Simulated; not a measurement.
Molecular dynamics, with input and output: GeH$_{3}$ClF$_{2}$ (part 1 of 4)

System: GeH$_{3}$ClF$_{2}$.
Method: RHF/def2-SVP.

It belongs to a series of runs on one base structure; here: dynamics from the highest image of the converged band. Figures and captions count atoms from 1; the log counts them from 0 in places.

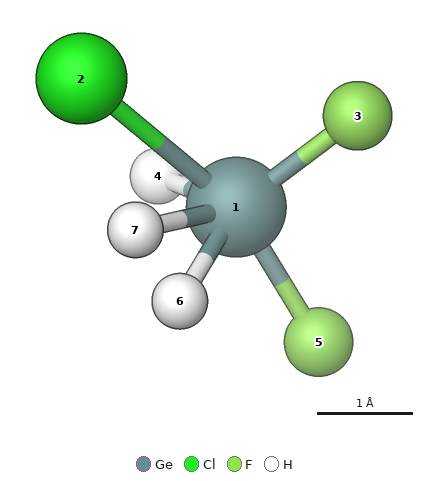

The structure as given in the input (ball-and-stick view, seen at a tilt; atoms are numbered from 1 in the order of the input). Sticks mark near contacts. Bond lengths as drawn: Cl–Ge 2.55 Å, F–Ge 1.69 to 1.72 Å and Ge–H 1.50 to 1.88 Å.

Input
```yaml
crystal:
  periodic: [false, false, false]
  atoms:
    - { symbol: Ge, position_ang: [-0.295253, 0.067673, -0.059795] }
    - { symbol: Cl, position_ang: [-0.130497, 0.930262, 2.339507] }
    - { symbol: F, position_ang: [1.23493, -0.634084, 0.087668] }
    - { symbol: H, position_ang: [-0.519255, 1.473147, -0.526238] }
    - { symbol: F, position_ang: [-0.950158, -0.914197, -1.311583] }
    - { symbol: H, position_ang: [-1.435312, -0.774397, 0.934407] }
    - { symbol: H, position_ang: [-1.094254, -0.254504, 1.607634] }
basis:
  gaussian: { orbitals: def2-SVP }
hamiltonian:
  xc: hf
md:
  timestep: 0.5
  n_steps: 200
  ensemble: nve
  temperature: 300.0
  initial_velocities: maxwell_boltzmann
  seed: 11408
```

Machine: 1 thread of Arm Neoverse V2, 24 GiB of memory available, shared host.

Command:
```bash
dft run input.yaml --threads 1 --pin off --max-ram 2048MiB --backend cpu --events-out ev --progress --plain --runs-dir out
```

Output
```
Engine: dft, aarch64-unknown-linux-gnu
Functional definition: HF
  exchange = exact_x
  correlation = 0
951 factors; integrals over basis functions are off by at most 2.9e-4 eV
mean field evaluation 1: about -74417.1057 eV, gradient 3.9e1 eV
mean field evaluation 2: about -74417.1452 eV, gradient 3.9e1 eV
mean field evaluation 4: about -74420.3633 eV, gradient 2.3e0 eV
mean field evaluation 8: about -74420.3880 eV, gradient 1.9e-4 eV
mean field -74420.38798856 eV, -2734.8988146289 hartree, gradient 1.6e-5 eV, S^2 0.000000; 0 other end points of the search recorded, 0 dependent functions left out
the calculation of the forces begins
reference -74420.38798856 eV, -2734.8988146289 hartree; 35, 35 occupied and 58, 58 virtual orbitals, 951 factors
md step     0: t =     0.00 fs  T =   300.0 K  F+E_penalty+E_count = -74420.38798856 eV  E_kin = 0.193890 eV  conserved = -74420.19409856 eV  (35 SCF iters)
these checks for a lower state are left out or cut short: starts, cluster_reference, orbital_swaps, neighbouring_geometries, increment
951 factors; integrals over basis functions are off by at most 2.8e-4 eV
mean field evaluation 16: about -74420.3872 eV, gradient 4.4e-3 eV
mean field -74420.38717660 eV, -2734.8987847900 hartree, gradient 5.3e-5 eV, S^2 0.000000; 0 other end points of the search recorded, 0 dependent functions left out
the calculation of the forces begins
reference -74420.38717660 eV, -2734.8987847900 hartree; 35, 35 occupied and 58, 58 virtual orbitals, 951 factors
md step     1: t =     0.50 fs  T =   298.8 K  F+E_penalty+E_count = -74420.38717660 eV  E_kin = 0.193089 eV  conserved = -74420.19408802 eV  (37 SCF iters)
[... from here on the SCF iterations and repeated set-up lines of each step are left out, up to the last step ...]
md step     2: t =     1.00 fs  T =   295.2 K  F+E_penalty+E_count = -74420.38486588 eV  E_kin = 0.190799 eV  conserved = -74420.19406734 eV  (37 SCF iters)
md step     3: t =     1.50 fs  T =   289.8 K  F+E_penalty+E_count = -74420.38136564 eV  E_kin = 0.187329 eV  conserved = -74420.19403634 eV  (37 SCF iters)
md step     4: t =     2.00 fs  T =   283.4 K  F+E_penalty+E_count = -74420.37714625 eV  E_kin = 0.183150 eV  conserved = -74420.19399578 eV  (36 SCF iters)
md step     5: t =     2.50 fs  T =   276.8 K  F+E_penalty+E_count = -74420.37283482 eV  E_kin = 0.178890 eV  conserved = -74420.19394517 eV  (36 SCF iters)
md step     6: t =     3.00 fs  T =   271.3 K  F+E_penalty+E_count = -74420.36921896 eV  E_kin = 0.175335 eV  conserved = -74420.19388387 eV  (36 SCF iters)
md step     7: t =     3.50 fs  T =   268.4 K  F+E_penalty+E_count = -74420.36725784 eV  E_kin = 0.173448 eV  conserved = -74420.19380993 eV  (36 SCF iters)
md step     8: t =     4.00 fs  T =   269.8 K  F+E_penalty+E_count = -74420.36810966 eV  E_kin = 0.174389 eV  conserved = -74420.19372038 eV  (36 SCF iters)
md step     9: t =     4.50 fs  T =   277.8 K  F+E_penalty+E_count = -74420.37317818 eV  E_kin = 0.179566 eV  conserved = -74420.19361199 eV  (36 SCF iters)
md step    10: t =     5.00 fs  T =   295.1 K  F+E_penalty+E_count = -74420.38417583 eV  E_kin = 0.190695 eV  conserved = -74420.19348047 eV  (35 SCF iters)
md step    11: t =     5.50 fs  T =   324.7 K  F+E_penalty+E_count = -74420.40319760 eV  E_kin = 0.209874 eV  conserved = -74420.19332383 eV  (36 SCF iters)
md step    12: t =     6.00 fs  T =   370.8 K  F+E_penalty+E_count = -74420.43276727 eV  E_kin = 0.239619 eV  conserved = -74420.19314863 eV  (36 SCF iters)
md step    13: t =     6.50 fs  T =   437.6 K  F+E_penalty+E_count = -74420.47577055 eV  E_kin = 0.282789 eV  conserved = -74420.19298166 eV  (35 SCF iters)
md step    14: t =     7.00 fs  T =   529.5 K  F+E_penalty+E_count = -74420.53510157 eV  E_kin = 0.342210 eV  conserved = -74420.19289204 eV  (34 SCF iters)
md step    15: t =     7.50 fs  T =   649.4 K  F+E_penalty+E_count = -74420.61271320 eV  E_kin = 0.419692 eV  conserved = -74420.19302134 eV  (35 SCF iters)
md step    16: t =     8.00 fs  T =   795.4 K  F+E_penalty+E_count = -74420.70765242 eV  E_kin = 0.514043 eV  conserved = -74420.19360935 eV  (34 SCF iters)
md step    17: t =     8.50 fs  T =   955.9 K  F+E_penalty+E_count = -74420.81278832 eV  E_kin = 0.617828 eV  conserved = -74420.19496022 eV  (33 SCF iters)
md step    18: t =     9.00 fs  T =  1104.1 K  F+E_penalty+E_count = -74420.91086164 eV  E_kin = 0.713609 eV  conserved = -74420.19725260 eV  (34 SCF iters)
md step    19: t =     9.50 fs  T =  1195.7 K  F+E_penalty+E_count = -74420.97285250 eV  E_kin = 0.772769 eV  conserved = -74420.20008318 eV  (35 SCF iters)
md step    20: t =    10.00 fs  T =  1181.1 K  F+E_penalty+E_count = -74420.96526577 eV  E_kin = 0.763351 eV  conserved = -74420.20191440 eV  (32 SCF iters)
md step    21: t =    10.50 fs  T =  1041.4 K  F+E_penalty+E_count = -74420.87336691 eV  E_kin = 0.673052 eV  conserved = -74420.20031473 eV  (33 SCF iters)
md step    22: t =    11.00 fs  T =   834.9 K  F+E_penalty+E_count = -74420.73406474 eV  E_kin = 0.539592 eV  conserved = -74420.19447295 eV  (32 SCF iters)
md step    23: t =    11.50 fs  T =   700.6 K  F+E_penalty+E_count = -74420.64130755 eV  E_kin = 0.452790 eV  conserved = -74420.18851759 eV  (32 SCF iters)
md step    24: t =    12.00 fs  T =   765.5 K  F+E_penalty+E_count = -74420.68350885 eV  E_kin = 0.494774 eV  conserved = -74420.18873524 eV  (33 SCF iters)
md step    25: t =    12.50 fs  T =  1025.2 K  F+E_penalty+E_count = -74420.85762991 eV  E_kin = 0.662580 eV  conserved = -74420.19504979 eV  (33 SCF iters)
md step    26: t =    13.00 fs  T =  1345.1 K  F+E_penalty+E_count = -74421.07052776 eV  E_kin = 0.869367 eV  conserved = -74420.20116053 eV  (32 SCF iters)
md step    27: t =    13.50 fs  T =  1582.4 K  F+E_penalty+E_count = -74421.22572888 eV  E_kin = 1.022712 eV  conserved = -74420.20301648 eV  (33 SCF iters)
md step    28: t =    14.00 fs  T =  1677.1 K  F+E_penalty+E_count = -74421.28526612 eV  E_kin = 1.083882 eV  conserved = -74420.20138406 eV  (32 SCF iters)
md step    29: t =    14.50 fs  T =  1649.4 K  F+E_penalty+E_count = -74421.26460456 eV  E_kin = 1.066011 eV  conserved = -74420.19859322 eV  (32 SCF iters)
md step    30: t =    15.00 fs  T =  1554.0 K  F+E_penalty+E_count = -74421.20054617 eV  E_kin = 1.004375 eV  conserved = -74420.19617163 eV  (32 SCF iters)
md step    31: t =    15.50 fs  T =  1443.6 K  F+E_penalty+E_count = -74421.12757136 eV  E_kin = 0.932978 eV  conserved = -74420.19459357 eV  (33 SCF iters)
md step    32: t =    16.00 fs  T =  1354.5 K  F+E_penalty+E_count = -74421.06915495 eV  E_kin = 0.875401 eV  conserved = -74420.19375389 eV  (34 SCF iters)
md step    33: t =    16.50 fs  T =  1307.2 K  F+E_penalty+E_count = -74421.03821217 eV  E_kin = 0.844833 eV  conserved = -74420.19337872 eV  (34 SCF iters)
md step    34: t =    17.00 fs  T =  1311.2 K  F+E_penalty+E_count = -74421.04063583 eV  E_kin = 0.847397 eV  conserved = -74420.19323858 eV  (35 SCF iters)
md step    35: t =    17.50 fs  T =  1369.8 K  F+E_penalty+E_count = -74421.07853721 eV  E_kin = 0.885317 eV  conserved = -74420.19322030 eV  (34 SCF iters)
md step    36: t =    18.00 fs  T =  1483.2 K  F+E_penalty+E_count = -74421.15191629 eV  E_kin = 0.958588 eV  conserved = -74420.19332814 eV  (35 SCF iters)
md step    37: t =    18.50 fs  T =  1647.8 K  F+E_penalty+E_count = -74421.25863052 eV  E_kin = 1.064970 eV  conserved = -74420.19366087 eV  (35 SCF iters)
md step    38: t =    19.00 fs  T =  1854.6 K  F+E_penalty+E_count = -74421.39298285 eV  E_kin = 1.198604 eV  conserved = -74420.19437914 eV  (34 SCF iters)
md step    39: t =    19.50 fs  T =  2085.4 K  F+E_penalty+E_count = -74421.54344563 eV  E_kin = 1.347791 eV  conserved = -74420.19565495 eV  (35 SCF iters)
md step    40: t =    20.00 fs  T =  2309.8 K  F+E_penalty+E_count = -74421.69038815 eV  E_kin = 1.492829 eV  conserved = -74420.19755912 eV  (34 SCF iters)
md step    41: t =    20.50 fs  T =  2484.6 K  F+E_penalty+E_count = -74421.80562937 eV  E_kin = 1.605806 eV  conserved = -74420.19982368 eV  (35 SCF iters)
md step    42: t =    21.00 fs  T =  2562.0 K  F+E_penalty+E_count = -74421.85732428 eV  E_kin = 1.655808 eV  conserved = -74420.20151587 eV  (33 SCF iters)
md step    43: t =    21.50 fs  T =  2512.2 K  F+E_penalty+E_count = -74421.82458753 eV  E_kin = 1.623618 eV  conserved = -74420.20096966 eV  (33 SCF iters)
md step    44: t =    22.00 fs  T =  2358.6 K  F+E_penalty+E_count = -74421.72125872 eV  E_kin = 1.524348 eV  conserved = -74420.19691119 eV  (33 SCF iters)
md step    45: t =    22.50 fs  T =  2197.2 K  F+E_penalty+E_count = -74421.61098785 eV  E_kin = 1.420028 eV  conserved = -74420.19095963 eV  (33 SCF iters)
md step    46: t =    23.00 fs  T =  2154.5 K  F+E_penalty+E_count = -74421.58051735 eV  E_kin = 1.392481 eV  conserved = -74420.18803594 eV  (34 SCF iters)
md step    47: t =    23.50 fs  T =  2289.8 K  F+E_penalty+E_count = -74421.67105549 eV  E_kin = 1.479908 eV  conserved = -74420.19114724 eV  (33 SCF iters)
md step    48: t =    24.00 fs  T =  2538.9 K  F+E_penalty+E_count = -74421.83816549 eV  E_kin = 1.640918 eV  conserved = -74420.19724768 eV  (33 SCF iters)
md step    49: t =    24.50 fs  T =  2771.0 K  F+E_penalty+E_count = -74421.99237044 eV  E_kin = 1.790914 eV  conserved = -74420.20145596 eV  (33 SCF iters)
md step    50: t =    25.00 fs  T =  2886.0 K  F+E_penalty+E_count = -74422.06739182 eV  E_kin = 1.865215 eV  conserved = -74420.20217699 eV  (33 SCF iters)
md step    51: t =    25.50 fs  T =  2856.4 K  F+E_penalty+E_count = -74422.04670775 eV  E_kin = 1.846087 eV  conserved = -74420.20062073 eV  (34 SCF iters)
md step    52: t =    26.00 fs  T =  2709.4 K  F+E_penalty+E_count = -74421.94941155 eV  E_kin = 1.751061 eV  conserved = -74420.19835009 eV  (35 SCF iters)
md step    53: t =    26.50 fs  T =  2493.8 K  F+E_penalty+E_count = -74421.80793918 eV  E_kin = 1.611723 eV  conserved = -74420.19621579 eV  (36 SCF iters)
md step    54: t =    27.00 fs  T =  2259.2 K  F+E_penalty+E_count = -74421.65458638 eV  E_kin = 1.460121 eV  conserved = -74420.19446559 eV  (36 SCF iters)
md step    55: t =    27.50 fs  T =  2048.0 K  F+E_penalty+E_count = -74421.51674221 eV  E_kin = 1.323634 eV  conserved = -74420.19310806 eV  (36 SCF iters)
md step    56: t =    28.00 fs  T =  1893.6 K  F+E_penalty+E_count = -74421.41600713 eV  E_kin = 1.223863 eV  conserved = -74420.19214382 eV  (36 SCF iters)
md step    57: t =    28.50 fs  T =  1819.8 K  F+E_penalty+E_count = -74421.36777498 eV  E_kin = 1.176147 eV  conserved = -74420.19162787 eV  (36 SCF iters)
md step    58: t =    29.00 fs  T =  1839.1 K  F+E_penalty+E_count = -74421.38023581 eV  E_kin = 1.188606 eV  conserved = -74420.19162975 eV  (36 SCF iters)
md step    59: t =    29.50 fs  T =  1951.3 K  F+E_penalty+E_count = -74421.45328941 eV  E_kin = 1.261112 eV  conserved = -74420.19217702 eV  (36 SCF iters)
md step    60: t =    30.00 fs  T =  2142.8 K  F+E_penalty+E_count = -74421.57814482 eV  E_kin = 1.384896 eV  conserved = -74420.19324838 eV  (36 SCF iters)
md step    61: t =    30.50 fs  T =  2387.3 K  F+E_penalty+E_count = -74421.73771563 eV  E_kin = 1.542896 eV  conserved = -74420.19481931 eV  (36 SCF iters)
md step    62: t =    31.00 fs  T =  2646.4 K  F+E_penalty+E_count = -74421.90723192 eV  E_kin = 1.710343 eV  conserved = -74420.19688876 eV  (36 SCF iters)
md step    63: t =    31.50 fs  T =  2870.9 K  F+E_penalty+E_count = -74422.05482682 eV  E_kin = 1.855445 eV  conserved = -74420.19938132 eV  (36 SCF iters)
md step    64: t =    32.00 fs  T =  3004.6 K  F+E_penalty+E_count = -74422.14371272 eV  E_kin = 1.941872 eV  conserved = -74420.20184076 eV  (36 SCF iters)
md step    65: t =    32.50 fs  T =  2997.6 K  F+E_penalty+E_count = -74422.14039202 eV  E_kin = 1.937375 eV  conserved = -74420.20301740 eV  (35 SCF iters)
md step    66: t =    33.00 fs  T =  2836.2 K  F+E_penalty+E_count = -74422.03401687 eV  E_kin = 1.833011 eV  conserved = -74420.20100561 eV  (34 SCF iters)
md step    67: t =    33.50 fs  T =  2580.1 K  F+E_penalty+E_count = -74421.86264444 eV  E_kin = 1.667542 eV  conserved = -74420.19510201 eV  (34 SCF iters)
md step    68: t =    34.00 fs  T =  2367.0 K  F+E_penalty+E_count = -74421.71840556 eV  E_kin = 1.529765 eV  conserved = -74420.18864060 eV  (36 SCF iters)
md step    69: t =    34.50 fs  T =  2334.5 K  F+E_penalty+E_count = -74421.69625026 eV  E_kin = 1.508815 eV  conserved = -74420.18743478 eV  (36 SCF iters)
md step    70: t =    35.00 fs  T =  2508.4 K  F+E_penalty+E_count = -74421.81373977 eV  E_kin = 1.621173 eV  conserved = -74420.19256633 eV  (35 SCF iters)
md step    71: t =    35.50 fs  T =  2781.4 K  F+E_penalty+E_count = -74421.99645116 eV  E_kin = 1.797602 eV  conserved = -74420.19884903 eV  (34 SCF iters)
md step    72: t =    36.00 fs  T =  3012.0 K  F+E_penalty+E_count = -74422.14844638 eV  E_kin = 1.946660 eV  conserved = -74420.20178638 eV  (33 SCF iters)
md step    73: t =    36.50 fs  T =  3120.9 K  F+E_penalty+E_count = -74422.21824547 eV  E_kin = 2.017034 eV  conserved = -74420.20121190 eV  (33 SCF iters)
md step    74: t =    37.00 fs  T =  3106.2 K  F+E_penalty+E_count = -74422.20655846 eV  E_kin = 2.007534 eV  conserved = -74420.19902444 eV  (32 SCF iters)
md step    75: t =    37.50 fs  T =  3008.7 K  F+E_penalty+E_count = -74422.14129210 eV  E_kin = 1.944511 eV  conserved = -74420.19678106 eV  (34 SCF iters)
md step    76: t =    38.00 fs  T =  2876.8 K  F+E_penalty+E_count = -74422.05438156 eV  E_kin = 1.859284 eV  conserved = -74420.19509789 eV  (35 SCF iters)
md step    77: t =    38.50 fs  T =  2749.4 K  F+E_penalty+E_count = -74421.97101070 eV  E_kin = 1.776958 eV  conserved = -74420.19405307 eV  (34 SCF iters)
md step    78: t =    39.00 fs  T =  2652.1 K  F+E_penalty+E_count = -74421.90753584 eV  E_kin = 1.714049 eV  conserved = -74420.19348693 eV  (35 SCF iters)
md step    79: t =    39.50 fs  T =  2599.6 K  F+E_penalty+E_count = -74421.87330560 eV  E_kin = 1.680098 eV  conserved = -74420.19320712 eV  (35 SCF iters)
md step    80: t =    40.00 fs  T =  2599.7 K  F+E_penalty+E_count = -74421.87326876 eV  E_kin = 1.680197 eV  conserved = -74420.19307150 eV  (35 SCF iters)
md step    81: t =    40.50 fs  T =  2656.5 K  F+E_penalty+E_count = -74421.90994647 eV  E_kin = 1.716910 eV  conserved = -74420.19303640 eV  (34 SCF iters)
md step    82: t =    41.00 fs  T =  2770.9 K  F+E_penalty+E_count = -74421.98401298 eV  E_kin = 1.790832 eV  conserved = -74420.19318136 eV  (34 SCF iters)
md step    83: t =    41.50 fs  T =  2938.8 K  F+E_penalty+E_count = -74422.09306704 eV  E_kin = 1.899351 eV  conserved = -74420.19371562 eV  (36 SCF iters)
md step    84: t =    42.00 fs  T =  3146.6 K  F+E_penalty+E_count = -74422.22859516 eV  E_kin = 2.033672 eV  conserved = -74420.19492276 eV  (34 SCF iters)
md step    85: t =    42.50 fs  T =  3365.4 K  F+E_penalty+E_count = -74422.37209107 eV  E_kin = 2.175090 eV  conserved = -74420.19700125 eV  (34 SCF iters)
md step    86: t =    43.00 fs  T =  3548.1 K  F+E_penalty+E_count = -74422.49290292 eV  E_kin = 2.293153 eV  conserved = -74420.19975000 eV  (34 SCF iters)
md step    87: t =    43.50 fs  T =  3636.6 K  F+E_penalty+E_count = -74422.55250509 eV  E_kin = 2.350358 eV  conserved = -74420.20214668 eV  (33 SCF iters)
md step    88: t =    44.00 fs  T =  3587.7 K  F+E_penalty+E_count = -74422.52093157 eV  E_kin = 2.318724 eV  conserved = -74420.20220743 eV  (33 SCF iters)
md step    89: t =    44.50 fs  T =  3415.4 K  F+E_penalty+E_count = -74422.40555993 eV  E_kin = 2.207359 eV  conserved = -74420.19820094 eV  (32 SCF iters)
md step    90: t =    45.00 fs  T =  3219.4 K  F+E_penalty+E_count = -74422.27232839 eV  E_kin = 2.080676 eV  conserved = -74420.19165201 eV  (33 SCF iters)
md step    91: t =    45.50 fs  T =  3141.9 K  F+E_penalty+E_count = -74422.21881518 eV  E_kin = 2.030619 eV  conserved = -74420.18819663 eV  (33 SCF iters)
md step    92: t =    46.00 fs  T =  3253.9 K  F+E_penalty+E_count = -74422.29451201 eV  E_kin = 2.103006 eV  conserved = -74420.19150591 eV  (33 SCF iters)
md step    93: t =    46.50 fs  T =  3486.6 K  F+E_penalty+E_count = -74422.45149444 eV  E_kin = 2.253421 eV  conserved = -74420.19807338 eV  (33 SCF iters)
md step    94: t =    47.00 fs  T =  3696.8 K  F+E_penalty+E_count = -74422.59149709 eV  E_kin = 2.389235 eV  conserved = -74420.20226198 eV  (32 SCF iters)
md step    95: t =    47.50 fs  T =  3780.2 K  F+E_penalty+E_count = -74422.64559219 eV  E_kin = 2.443157 eV  conserved = -74420.20243557 eV  (32 SCF iters)
md step    96: t =    48.00 fs  T =  3717.3 K  F+E_penalty+E_count = -74422.60270785 eV  E_kin = 2.402508 eV  conserved = -74420.20019939 eV  (33 SCF iters)
md step    97: t =    48.50 fs  T =  3547.7 K  F+E_penalty+E_count = -74422.49032673 eV  E_kin = 2.292888 eV  conserved = -74420.19743858 eV  (34 SCF iters)
md step    98: t =    49.00 fs  T =  3329.8 K  F+E_penalty+E_count = -74422.34720773 eV  E_kin = 2.152070 eV  conserved = -74420.19513768 eV  (34 SCF iters)
md step    99: t =    49.50 fs  T =  3116.1 K  F+E_penalty+E_count = -74422.20747737 eV  E_kin = 2.013926 eV  conserved = -74420.19355167 eV  (35 SCF iters)
md step   100: t =    50.00 fs  T =  2944.3 K  F+E_penalty+E_count = -74422.09553290 eV  E_kin = 1.902925 eV  conserved = -74420.19260757 eV  (34 SCF iters)
md step   101: t =    50.50 fs  T =  2837.9 K  F+E_penalty+E_count = -74422.02632353 eV  E_kin = 1.834167 eV  conserved = -74420.19215703 eV  (35 SCF iters)
md step   102: t =    51.00 fs  T =  2808.4 K  F+E_penalty+E_count = -74422.00716862 eV  E_kin = 1.815087 eV  conserved = -74420.19208152 eV  (35 SCF iters)
md step   103: t =    51.50 fs  T =  2857.9 K  F+E_penalty+E_count = -74422.03936574 eV  E_kin = 1.847042 eV  conserved = -74420.19232390 eV  (35 SCF iters)
md step   104: t =    52.00 fs  T =  2980.2 K  F+E_penalty+E_count = -74422.11901194 eV  E_kin = 1.926117 eV  conserved = -74420.19289457 eV  (35 SCF iters)
md step   105: t =    52.50 fs  T =  3161.2 K  F+E_penalty+E_count = -74422.23692687 eV  E_kin = 2.043067 eV  conserved = -74420.19386027 eV  (36 SCF iters)
md step   106: t =    53.00 fs  T =  3376.9 K  F+E_penalty+E_count = -74422.37779653 eV  E_kin = 2.182470 eV  conserved = -74420.19532681 eV  (35 SCF iters)
md step   107: t =    53.50 fs  T =  3592.1 K  F+E_penalty+E_count = -74422.51891777 eV  E_kin = 2.321548 eV  conserved = -74420.19736960 eV  (34 SCF iters)
```

Time and hardware: the run behind this (7 atoms in its input) took 5 min of wall time on one thread of Arm Neoverse V2. The machine was shared, so the time is rough. The program was a development build.
